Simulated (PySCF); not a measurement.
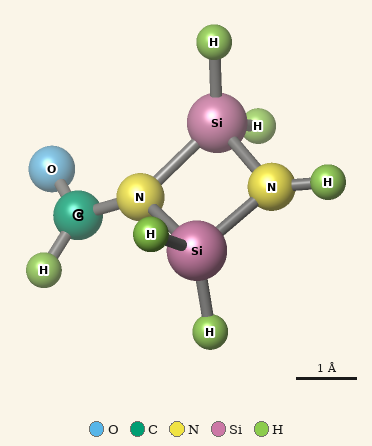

The structure as given in the input (ball-and-stick view, seen at a tilt).

# CH6N2OSi2: NMR shielding calculation

The run: NMR shielding calculation of CH6N2OSi2. Method and program: GIAO PBE0/pcSseg-1 NMR shielding, non-relativistic, gas phase (PySCF 2.14.0).

The geometry comes from this level: GFN2-xTB, MD frame at 800 fs, 300 K. It belongs to a series of runs on one base structure; here: MD frame at 800 fs, 300 K. Figures and captions count atoms from 1; the log counts them from 0 in places.

Input:
```
{"job": {"kind": "nmr", "xc": "PBE0", "basis": "pcSseg-1", "pop": false}, "charge": 0, "multiplicity": 1}
O      1.811700    -0.079200     1.547400
C      0.802100    -0.728200     1.348600
N     -0.130400    -0.363500     0.435200
Si    -1.729800    -0.993600    -0.037300
N     -2.040100     0.637200    -0.469500
Si    -0.437000     1.284200    -0.261700
H      0.662500    -1.832400     1.667600
H     -1.373100    -1.992000    -1.134100
H     -2.522500    -1.515100     1.008400
H     -2.869200     1.050800    -0.886400
H     -0.629800     2.336500     0.669800
H      0.121600     1.747500    -1.537400
```

The first line tells a small driver script what to run in PySCF; the rest is the geometry in Å.

Machine: 1 CPU thread, shared host.

Command:
```bash
OMP_NUM_THREADS=1 python <driver script> task.json out
```

The program's output:
```
coarse grid: 11264 points
cycle   1  E = -804.7408120231  dE =  9.112e-01  |g| = 9.226e-01  |ddm| = 3.288e+00
cycle   2  E = -804.1199918175  dE =  6.208e-01  |g| = 1.944e+00  |ddm| = 2.276e+00
cycle   3  E = -804.8889550964  dE = -7.690e-01  |g| = 3.235e-01  |ddm| = 1.804e+00
cycle   4  E = -804.9084170046  dE = -1.946e-02  |g| = 1.205e-01  |ddm| = 3.169e-01
cycle   5  E = -804.9113431432  dE = -2.926e-03  |g| = 1.654e-02  |ddm| = 9.801e-02
cycle   6  E = -804.9113886363  dE = -4.549e-05  |g| = 7.918e-03  |ddm| = 1.920e-02
cycle   7  E = -804.9114009255  dE = -1.229e-05  |g| = 2.484e-03  |ddm| = 6.863e-03
cycle   8  E = -804.9114022218  dE = -1.296e-06  |g| = 6.045e-04  |ddm| = 2.791e-03
final grid: 100488 points
cycle   9  E = -804.9500555347  dE = -6.627e-07  |g| = 1.093e-02  |ddm| = 1.430e-02
cycle  10  E = -804.9499786623  dE =  7.687e-05  |g| = 2.274e-02  |ddm| = 2.165e-02
cycle  11  E = -804.9500775834  dE = -9.892e-05  |g| = 1.540e-03  |ddm| = 1.517e-02
cycle  12  E = -804.9500780493  dE = -4.658e-07  |g| = 2.770e-04  |ddm| = 1.294e-03
cycle  13  E = -804.9500780637  dE = -1.447e-08  |g| = 9.159e-05  |ddm| = 3.166e-04
cycle  14  E = -804.9500780656  dE = -1.879e-09  |g| = 1.921e-05  |ddm| = 8.909e-05
cycle  15  E = -804.9500780657  dE = -7.594e-11  |g| = 4.761e-06  |ddm| = 2.066e-05
```

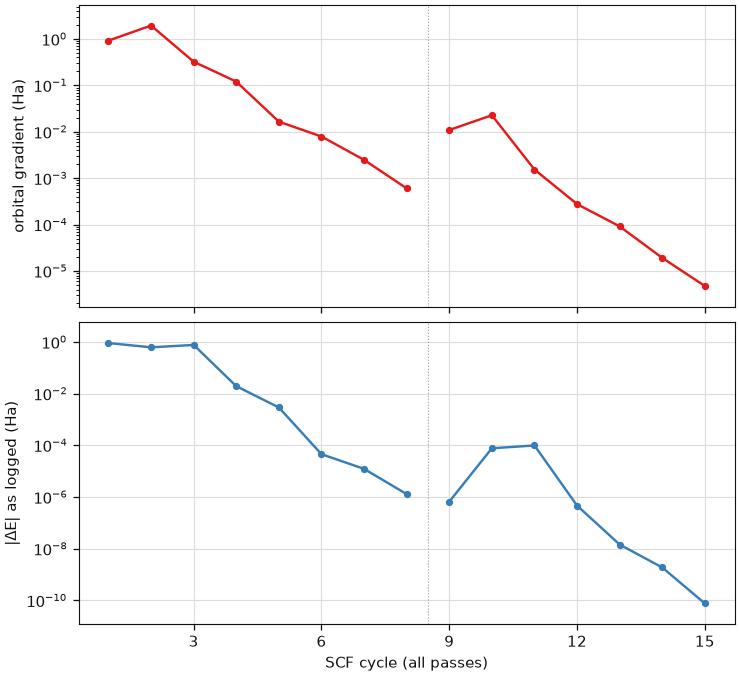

Convergence of the self-consistent field: orbital gradient and size of the energy change against the SCF cycle. The dotted line marks the change from a coarse to the final integration grid. The first 8 cycles use a coarse grid, the final grid takes over at cycle 9, and the field converges after 15 cycles in all.

```
converged SCF energy = -804.9500780657

GIAO shielding tensors (ppm)
atom      isotropic    diamagn.    paramagn.     s11        s22        s33       span
  0 O     -148.781     400.377    -549.159   -418.820   -282.522    254.998    673.818
  1 C       18.346     245.888    -227.542    -78.845     42.218     91.666    170.511
  2 N      121.849     333.941    -212.093     37.201    108.643    219.702    182.501
  3 Si     369.509     881.007    -511.497    344.777    350.724    413.027     68.250
  4 N      254.700     324.480     -69.780    213.122    252.702    298.277     85.155
  5 Si     362.603     879.918    -517.316    338.392    349.176    400.240     61.848
  6 H       22.655      26.060      -3.406     19.117     22.099     26.748      7.632
  7 H       25.180      28.900      -3.720     22.403     22.844     30.294      7.892
  8 H       26.411      29.854      -3.444     23.285     23.793     32.153      8.868
  9 H       31.499      30.557       0.941     23.775     26.512     44.209     20.434
 10 H       26.134      30.019      -3.886     22.591     24.005     31.805      9.215
 11 H       25.687      29.495      -3.808     22.444     23.656     30.961      8.517
```

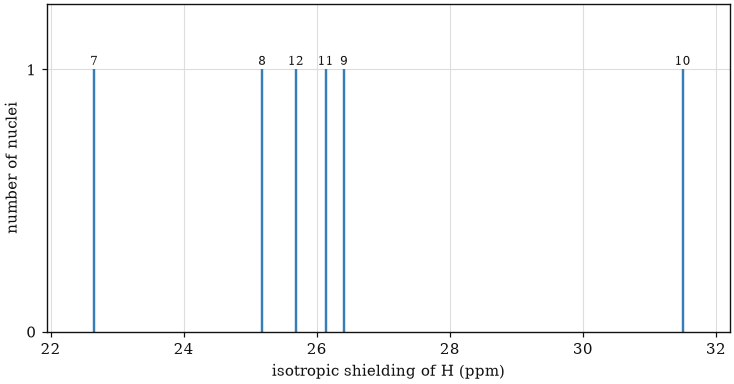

Isotropic shieldings of the hydrogen nuclei in this fixed geometry, labelled by atom number; shielding grows to the right, so chemical shift grows to the left. The least shielded is H7 (22.7 ppm), the most shielded H10 (31.5 ppm).

Results in brief:

- outcome: converged
- total energy: −804.950078 hartree
- HOMO: −7.48 eV
- LUMO: −0.80 eV
- dipole moment: 4.31 D
- isotropic shielding, O: −148.8 ppm
- isotropic shielding, C: 18.3 ppm
- isotropic shielding, N: 121.8 to 254.7 ppm
- isotropic shielding, Si: 362.6 to 369.5 ppm
- isotropic shielding, H: 22.7 to 31.5 ppm
- wall time: 33 s
- peak memory: 0.73 GiB

Hardware used: one thread of Intel Xeon at 2.5 GHz. The machine was shared with other jobs.
